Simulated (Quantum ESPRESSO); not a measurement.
# AlN/Al(1-x)Ga(x)N (10-10) interfaces, on the lattice of AlN: a series in the share x of Ga, part 7 of 9

Wanted: a table for AlN/Al(1-x)Ga(x)N (10-10) interfaces, on the lattice of AlN against the share x of Ga, and what can be fitted to it.

Quantum ESPRESSO 7.5; plane-wave DFT, LDA, GBRV ultrasoft pseudopotentials.

So far. Step 5 (Variable-cell relaxation, 0.25):  The last row is no step: it is a fresh SCF in the final cell with a new plane-wave basis, -1 meV from the row before. Step 11 (Relaxing cell and ions, 0.5):  The last row is no step: it is a fresh SCF in the final cell with a new plane-wave basis, -4 meV from the row before.

## Step 15: Relaxing cell and ions, 0.75

System of this step: Al(1-x)Ga(x)N, x = 3/4, ordered (10-10) cell. The structure is monoclinic, space group Pm (No. 6). Conventional cell: a = 4.952 Å, b = 3.092 Å, c = 5.356 Å, α = 90.00°, β = 90.00°, γ = 90.00°. Nearest to Ga lie 4 N at 1.88 to 1.89 Å. Nearest to N lie 1 Al at 1.88 Å and 3 Ga at 1.88 to 1.89 Å. Nearest to N lie 4 Ga at 1.88 to 1.89 Å. Nearest to N lie 2 Ga at 1.88 to 1.89 Å and 2 Al at 1.88 Å. Farther neighbours and most contacts between anions are not listed.

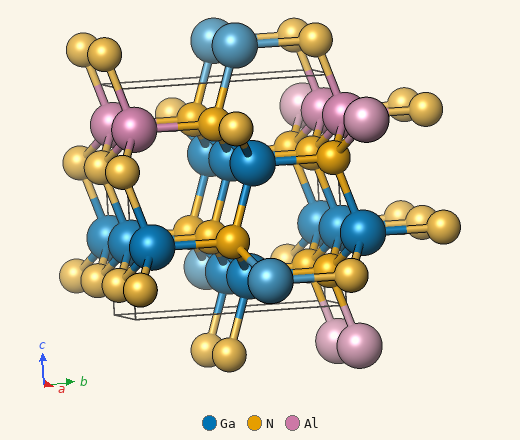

The cell of this step (gallium blue, nitrogen orange, aluminium pink). 2×1×1 cells are drawn. Some periodic images of atoms are drawn too.

m2.relax.in reads:

```
&control
  prefix = 'm2.relax'
  outdir = './out'
  pseudo_dir = './pseudo'
  nstep = 70
  forc_conv_thr = 0.0004
  calculation = 'vc-relax'
/
&system
  ibrav = 0
  nat = 8
  ntyp = 3
  ecutwfc = 48
  ecutrho = 240
  occupations = 'smearing'
  smearing = 'fd'
  degauss = 0.002
/
&electrons
  conv_thr = 1e-09
  mixing_beta = 0.4
  electron_maxstep = 120
/
&ions
/
&cell
  cell_dofree = 'z'
  press_conv_thr = 0.4
/
ATOMIC_SPECIES
  Ga  69.7230  ga_lda_v1.4.uspp.F.UPF
  N   14.0070  n_lda_v1.2.uspp.F.UPF
  Al  26.9815  al_lda_v1.uspp.F.UPF
CELL_PARAMETERS angstrom
  3.09241662500000 0.00000000000000 0.00000000000000
  0.00000000000000 4.95246770000012 0.00000000000000
  0.00000000000000 0.00000000000000 5.35621903900013
ATOMIC_POSITIONS crystal
  Ga  0.500000000000 0.500000000000 0.166666666700
  N   0.500000000000 0.882000000000 0.166666666700
  Ga  0.000000000000 0.000000000000 0.333333333300
  N   0.000000000000 0.382000000000 0.333333333300
  Ga  0.000000000000 0.500000000000 0.666666666700
  N   0.000000000000 0.882000000000 0.666666666700
  Al  0.500000000000 0.000000000000 0.833333333300
  N   0.500000000000 0.382000000000 0.833333333300
K_POINTS automatic
  5 3 3 0 0 0
```

Launch:

```sh
$ OMP_NUM_THREADS=1 mpirun -n 4 pw.x -nk 2 -in m2.relax.in > m2.relax.out
```

The log of the run:

```text
[banner, memory and clock lines left out]
Program PWSCF v.7.5 starts
[...]
Message from routine setup:
[...]
number of electrons       =        80.00
     number of Kohn-Sham states=           48
     kinetic-energy cutoff     =      48.0000  Ry
     charge density cutoff     =     240.0000  Ry
[...]
number of k points=    15  Fermi-Dirac smearing, width (Ry)=  0.0020
[...]
Dense  grid:    34659 G-vectors     FFT dimensions: (  30,  48,  50)
[...]
Starting wfcs are   56 randomized atomic wfcs
[...]
estimated scf accuracy    <      13.61354637 Ry
[...]
estimated scf accuracy    <       0.99304597 Ry
[...]
estimated scf accuracy    <       0.09203047 Ry
[...]
estimated scf accuracy    <       0.00781786 Ry
[...]
estimated scf accuracy    <       0.00447126 Ry
[...]
estimated scf accuracy    <       0.00098106 Ry
[...]
estimated scf accuracy    <       0.00000999 Ry
[...]
estimated scf accuracy    <       0.00000333 Ry
[...]
estimated scf accuracy    <       0.00000007 Ry
[...]
estimated scf accuracy    <       0.00000002 Ry
[...]
estimated scf accuracy    <          1.6E-09 Ry
[...]
the Fermi energy is    12.0195 ev
!    total energy              =   -1332.64808200 Ry
     estimated scf accuracy    <          8.7E-11 Ry
     smearing contrib. (-TS)   =      -0.00000000 Ry
     internal energy E=F+TS    =   -1332.64808200 Ry
[...]
one-electron contribution =   -1094.07718134 Ry
     hartree contribution      =     592.04457655 Ry
     xc contribution           =    -169.94578605 Ry
     ewald contribution        =    -660.66969115 Ry
     convergence has been achieved in  12 iterations
[...]
Total force =     0.072594     Total SCF correction =     0.000033
[...]
estimated scf accuracy    <       0.00152447 Ry
[...]
estimated scf accuracy    <       0.00015174 Ry
[...]
estimated scf accuracy    <       0.00002851 Ry
[...]
estimated scf accuracy    <       0.00000286 Ry
[...]
estimated scf accuracy    <       0.00000039 Ry
[...]
estimated scf accuracy    <       0.00000003 Ry
[...]
estimated scf accuracy    <          4.0E-09 Ry
[...]
the Fermi energy is    11.3930 ev
!    total energy              =   -1332.65739124 Ry
     estimated scf accuracy    <          6.7E-10 Ry
     smearing contrib. (-TS)   =      -0.00000000 Ry
     internal energy E=F+TS    =   -1332.65739124 Ry
[...]
one-electron contribution =   -1100.17144701 Ry
     hartree contribution      =     594.01563755 Ry
     xc contribution           =    -169.80585557 Ry
     ewald contribution        =    -656.69572621 Ry
     convergence has been achieved in   8 iterations
[...]
Total force =     0.042489     Total SCF correction =     0.000177
[...]
estimated scf accuracy    <       0.00069453 Ry
[...]
estimated scf accuracy    <       0.00006082 Ry
[...]
estimated scf accuracy    <       0.00001118 Ry
[...]
estimated scf accuracy    <       0.00000181 Ry
[...]
estimated scf accuracy    <       0.00000019 Ry
[...]
estimated scf accuracy    <       0.00000002 Ry
[...]
estimated scf accuracy    <          3.2E-09 Ry
[...]
the Fermi energy is    11.2426 ev
!    total energy              =   -1332.65922456 Ry
     estimated scf accuracy    <          3.2E-10 Ry
     smearing contrib. (-TS)   =      -0.00000000 Ry
     internal energy E=F+TS    =   -1332.65922456 Ry
[...]
one-electron contribution =   -1100.20722753 Ry
     hartree contribution      =     593.73934890 Ry
     xc contribution           =    -169.76637478 Ry
     ewald contribution        =    -656.42497115 Ry
     convergence has been achieved in   8 iterations
[...]
Total force =     0.017513     Total SCF correction =     0.000116
[...]
estimated scf accuracy    <       0.00013773 Ry
[...]
estimated scf accuracy    <       0.00001795 Ry
[...]
estimated scf accuracy    <       0.00000359 Ry
[...]
estimated scf accuracy    <       0.00000032 Ry
[...]
estimated scf accuracy    <       0.00000005 Ry
[...]
estimated scf accuracy    <          4.5E-09 Ry
[...]
estimated scf accuracy    <          4.6E-10 Ry
[...]
the Fermi energy is    11.2340 ev
!    total energy              =   -1332.65951374 Ry
     estimated scf accuracy    <          5.5E-11 Ry
     smearing contrib. (-TS)   =      -0.00000000 Ry
     internal energy E=F+TS    =   -1332.65951374 Ry
[...]
one-electron contribution =   -1099.65622495 Ry
     hartree contribution      =     593.39918472 Ry
     xc contribution           =    -169.75662008 Ry
     ewald contribution        =    -656.64585343 Ry
     convergence has been achieved in   8 iterations
[...]
Total force =     0.005605     Total SCF correction =     0.000080
[...]
estimated scf accuracy    <       0.00000596 Ry
[...]
estimated scf accuracy    <       0.00000093 Ry
[...]
estimated scf accuracy    <       0.00000019 Ry
[...]
estimated scf accuracy    <       0.00000001 Ry
[...]
estimated scf accuracy    <          2.5E-09 Ry
[...]
estimated scf accuracy    <          2.1E-10 Ry
[...]
the Fermi energy is    11.2410 ev
!    total energy              =   -1332.65953981 Ry
     estimated scf accuracy    <          2.5E-11 Ry
     smearing contrib. (-TS)   =      -0.00000000 Ry
     internal energy E=F+TS    =   -1332.65953981 Ry
[...]
one-electron contribution =   -1099.53675067 Ry
     hartree contribution      =     593.34224946 Ry
     xc contribution           =    -169.75648307 Ry
     ewald contribution        =    -656.70855553 Ry
     convergence has been achieved in   7 iterations
[...]
Total force =     0.002629     Total SCF correction =     0.000036
[...]
estimated scf accuracy    <       0.00000246 Ry
[...]
estimated scf accuracy    <       0.00000029 Ry
[...]
estimated scf accuracy    <       0.00000004 Ry
[...]
estimated scf accuracy    <          5.3E-09 Ry
[...]
estimated scf accuracy    <          9.2E-10 Ry
[...]
estimated scf accuracy    <          4.8E-11 Ry
[...]
the Fermi energy is    11.2448 ev
!    total energy              =   -1332.65954843 Ry
     estimated scf accuracy    <          9.5E-12 Ry
     smearing contrib. (-TS)   =      -0.00000000 Ry
     internal energy E=F+TS    =   -1332.65954843 Ry
[...]
one-electron contribution =   -1099.54284611 Ry
     hartree contribution      =     593.34638584 Ry
     xc contribution           =    -169.75640658 Ry
     ewald contribution        =    -656.70668159 Ry
     convergence has been achieved in   7 iterations
[...]
Total force =     0.001643     Total SCF correction =     0.000017
[...]
estimated scf accuracy    <       0.00000094 Ry
[...]
estimated scf accuracy    <       0.00000015 Ry
[...]
estimated scf accuracy    <       0.00000003 Ry
[...]
estimated scf accuracy    <          2.8E-09 Ry
[...]
estimated scf accuracy    <          4.1E-10 Ry
[...]
estimated scf accuracy    <          1.9E-11 Ry
[...]
the Fermi energy is    11.2472 ev
!    total energy              =   -1332.65955213 Ry
     estimated scf accuracy    <          3.4E-12 Ry
     smearing contrib. (-TS)   =      -0.00000000 Ry
     internal energy E=F+TS    =   -1332.65955213 Ry
[...]
one-electron contribution =   -1099.57144062 Ry
     hartree contribution      =     593.35907579 Ry
     xc contribution           =    -169.75616625 Ry
     ewald contribution        =    -656.69102106 Ry
     convergence has been achieved in   7 iterations
[...]
Total force =     0.001499     Total SCF correction =     0.000009
[...]
estimated scf accuracy    <       0.00000142 Ry
[...]
estimated scf accuracy    <       0.00000025 Ry
[...]
estimated scf accuracy    <       0.00000003 Ry
[...]
estimated scf accuracy    <          4.3E-09 Ry
[...]
estimated scf accuracy    <          1.8E-10 Ry
[...]
estimated scf accuracy    <          3.0E-11 Ry
[...]
the Fermi energy is    11.2507 ev
!    total energy              =   -1332.65955662 Ry
     estimated scf accuracy    <          5.1E-12 Ry
     smearing contrib. (-TS)   =      -0.00000000 Ry
     internal energy E=F+TS    =   -1332.65955662 Ry
[...]
one-electron contribution =   -1099.59443866 Ry
     hartree contribution      =     593.36869154 Ry
     xc contribution           =    -169.75596603 Ry
     ewald contribution        =    -656.67784347 Ry
     convergence has been achieved in   7 iterations
[...]
Total force =     0.001308     Total SCF correction =     0.000015
[...]
estimated scf accuracy    <       0.00000225 Ry
[...]
estimated scf accuracy    <       0.00000035 Ry
[...]
estimated scf accuracy    <       0.00000004 Ry
[...]
estimated scf accuracy    <          5.7E-09 Ry
[...]
estimated scf accuracy    <          5.6E-10 Ry
[...]
estimated scf accuracy    <          3.5E-11 Ry
[...]
```

Run time: 1.8 min. Hardware: 4 MPI ranks of Arm Neoverse V2, shared host; peak memory 0.39 GiB; 7.3 min of CPU time.

Relaxation path:

| step | energy less that of the first step (eV) | largest force (eV/Å) | volume (Å³) |
| --- | --- | --- | --- |
| 1 | 0.0000 | 1.1286 | 82.03 |
| 2 | -0.1267 | 0.6649 | 83.82 |
| 3 | -0.1516 | 0.2214 | 84.28 |
| 4 | -0.1555 | 0.0854 | 84.38 |
| 5 | -0.1559 | 0.0364 | 84.38 |
| 6 | -0.1560 | 0.0244 | 84.38 |
| 7 | -0.1561 | 0.0213 | 84.39 |
| 8 | -0.1561 | 0.0191 | 84.39 |
| 9 | -0.1562 | 0.0141 | 84.39 |
| 10 | -0.1561 | 0.0091 | 84.39 |
| 11 | -0.1648 | 0.0091 | 84.39 |

| cell as run | before | after | change |
| --- | --- | --- | --- |
| a (Å) | 3.092 | 3.092 | -0.0 % |
| b (Å) | 4.952 | 4.952 | -0.0 % |
| c (Å) | 5.356 | 5.510 | +2.9 % |
| volume (Å³/atom) | 10.25 | 10.55 | +2.9 % |

The atoms that moved most (Å, as changes of fractional coordinates times the final cell):

| atom | dx | dy | dz | length |
| --- | --- | --- | --- | --- |
| N2 | 0.000 | 0.016 | -0.050 | 0.053 |
| N8 | 0.000 | -0.041 | 0.012 | 0.043 |
| N6 | 0.000 | 0.024 | 0.022 | 0.033 |
| N4 | 0.000 | 0.011 | 0.019 | 0.022 |
| Ga1 | 0.000 | 0.000 | -0.015 | 0.015 |
| Ga3 | 0.000 | -0.004 | 0.010 | 0.010 |
| Al7 | 0.000 | -0.007 | 0.001 | 0.007 |

The relaxed structure:

```cif
data_structure
_symmetry_space_group_name_H-M 'P 1'
_symmetry_Int_Tables_number 1
_cell_length_a 3.0924
_cell_length_b 4.9525
_cell_length_c 5.5101
_cell_angle_alpha 90.000
_cell_angle_beta 90.000
_cell_angle_gamma 90.000
_cell_volume 84.39
loop_
_atom_site_label
_atom_site_type_symbol
_atom_site_fract_x
_atom_site_fract_y
_atom_site_fract_z
_atom_site_occupancy
Ga1 Ga 0.50000 0.49991 0.16392 1
N2 N 0.50000 0.88525 0.15757 1
Ga3 Ga 0.00000 0.99922 0.33509 1
N4 N 0.00000 0.38429 0.33669 1
Ga5 Ga 0.00000 0.50010 0.66715 1
N6 N 0.00000 0.88685 0.67066 1
Al7 Al 0.50000 0.99866 0.83348 1
N8 N 0.50000 0.37373 0.83544 1
```

 The last row is no step: it is a fresh SCF in the final cell with a new plane-wave basis, -9 meV from the row before.

Read from the output:

| Property | Result |
| --- | --- |
| free energy | -18131.7657 eV |
| Fermi energy | 11.26 eV |

## Step 16: Ground state, 0.75

m2.bulk.in reads:

```
&control
  prefix = 'm2.bulk'
  outdir = './out'
  pseudo_dir = './pseudo'
  calculation = 'scf'
  tprnfor = .true.
/
&system
  ibrav = 0
  nat = 8
  ntyp = 3
  ecutwfc = 40
  ecutrho = 200
  occupations = 'smearing'
  smearing = 'fd'
  degauss = 0.002
  nbnd = 44
/
&electrons
  conv_thr = 1e-09
  mixing_beta = 0.4
  electron_maxstep = 120
/
ATOMIC_SPECIES
  Ga  69.7230  ga_lda_v1.4.uspp.F.UPF
  N   14.0070  n_lda_v1.2.uspp.F.UPF
  Al  26.9815  al_lda_v1.uspp.F.UPF
CELL_PARAMETERS angstrom
  3.09241662500000 0.00000000000000 0.00000000000000
  0.00000000000000 4.95246770000000 0.00000000000000
  0.00000000000000 0.00000000000000 5.51010739900000
ATOMIC_POSITIONS crystal
  Ga  0.500000000000 0.499906489400 0.163922899200
  N   0.500000000000 0.885248606700 0.157572194700
  Ga  0.000000000000 -0.000782854600 0.335090276900
  N   0.000000000000 0.384293929300 0.336691150000
  Ga  0.000000000000 0.500099675300 0.667154055600
  N   0.000000000000 0.886845238800 0.670655839700
  Al  0.500000000000 -0.001341684000 0.833476894000
  N   0.500000000000 0.373730599100 0.835436689900
K_POINTS automatic
  10 6 6 0 0 0
```

Launch:

```sh
$ OMP_NUM_THREADS=1 mpirun -n 4 pw.x -nk 4 -in m2.bulk.in > m2.bulk.out
```

The log of the run:

```text
[banner, memory and clock lines left out]
Program PWSCF v.7.5 starts
[...]
Message from routine setup:
[...]
number of electrons       =        80.00
     number of Kohn-Sham states=           44
     kinetic-energy cutoff     =      40.0000  Ry
     charge density cutoff     =     200.0000  Ry
[...]
number of k points=   120  Fermi-Dirac smearing, width (Ry)=  0.0020
[...]
Dense  grid:    27171 G-vectors     FFT dimensions: (  27,  45,  48)
[...]
Starting wfcs are   56 randomized atomic wfcs
[...]
estimated scf accuracy    <      13.02304008 Ry
[...]
estimated scf accuracy    <       0.86001382 Ry
[...]
estimated scf accuracy    <       0.08478818 Ry
[...]
estimated scf accuracy    <       0.00850172 Ry
[...]
estimated scf accuracy    <       0.00316732 Ry
[...]
estimated scf accuracy    <       0.00068110 Ry
[...]
estimated scf accuracy    <       0.00001879 Ry
[...]
estimated scf accuracy    <       0.00000617 Ry
[...]
estimated scf accuracy    <       0.00000026 Ry
[...]
estimated scf accuracy    <       0.00000013 Ry
[...]
estimated scf accuracy    <       0.00000002 Ry
[...]
estimated scf accuracy    <          1.0E-09 Ry
[...]
the Fermi energy is    12.1947 ev
!    total energy              =   -1332.65367654 Ry
     estimated scf accuracy    <          5.1E-11 Ry
     smearing contrib. (-TS)   =       0.00000000 Ry
     internal energy E=F+TS    =   -1332.65367654 Ry
[...]
one-electron contribution =   -1099.58405665 Ry
     hartree contribution      =     593.37241033 Ry
     xc contribution           =    -169.75739847 Ry
     ewald contribution        =    -656.68463175 Ry
     convergence has been achieved in  13 iterations
[...]
Total force =     0.000727     Total SCF correction =     0.000035
[...]
```

Elapsed: 72 s, on 4 MPI ranks; peak memory 0.52 GiB; 4.8 min of CPU time.

Numbers from this step:

```
free energy                          : -18131.6770 eV
Fermi energy                         : 12.19 eV
valence top, on the run's zero       : 10.61 eV
conduction bottom, on the run's zero : 13.41 eV
gap by band count                    : 2.796 eV
```

(Continued in part 8 of 9.)

[Logs are printed without paths, hosts, clocks, repeated set-up lines and the standing remarks that a program may print on its own settings, such as how far it seeks lower states.]

[Hosts, paths, dates, database ids (printed as entryN), source tags and the programs' standing remarks are cut or masked in the printed files.]

[Maps of the electrostatic potential energy from the unnamed code leave out the sawtooth potential of an applied field or a dipole correction, so their vacuum need not be flat; planar profiles and work functions include it.]
